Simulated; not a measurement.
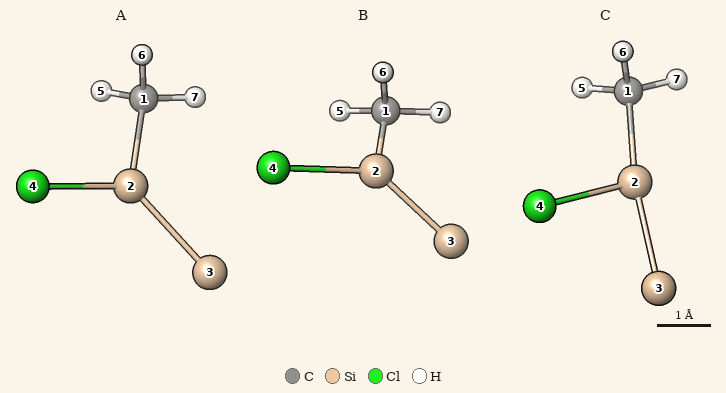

3 geometries from one relaxation of CH₃ClSi₂, in shuffled order. A ball-and-stick model, seen from a free direction.



All numbers below come from RKS PBE-D4/def2-SVP. (force threshold 0.03 eV/Å; at most 250 steps)

Q: Put them in the order of the run, from the start to the converged end.

A: B, A, C. They are steps 0, 5, 19, at +859.7 kJ/mol, +5.25 kJ/mol relative to the last. The largest move after the best rigid fit is that of Si3, 1.34 Å. By element the largest moves are Si 1.34 Å, Cl 0.87 Å, H 0.68 Å, C 0.41 Å. Near-neighbour distances that change, for instance: Si3–Cl4 3.822 → 2.786 Å, Si2–H5 1.893 → 2.493 Å, C1–Si2 1.318 → 1.884 Å, Si2–Si3 1.958 → 2.185 Å. Among the angles between lasting bonds that change: Si3–Si2–Cl4 134.3° → 79.0°, C1–Si2–Si3 117.5° → 170.8°, Si2–C1–H5 101.2° → 110.1°. The energy falls by 859.7 kJ/mol in 17 accepted moves (19 points after the start). Largest force component: 34 eV/Å at the start, 0.004 eV/Å at the end. The line search rejected the trial steps at points 13, 14 of the run, counted from 0. The forces were under the threshold at step 8 (counted from 0), but the run went on from there.

Cost: the run behind this (7 atoms in its input) needed 22 s of wall time on 2 threads of AMD EPYC 7B13. Launch command: `dft run in.yaml --threads 2 --pin off --events-out ev --progress --plain --max-ram 4352MiB`. The host was shared, and the program was a development build.
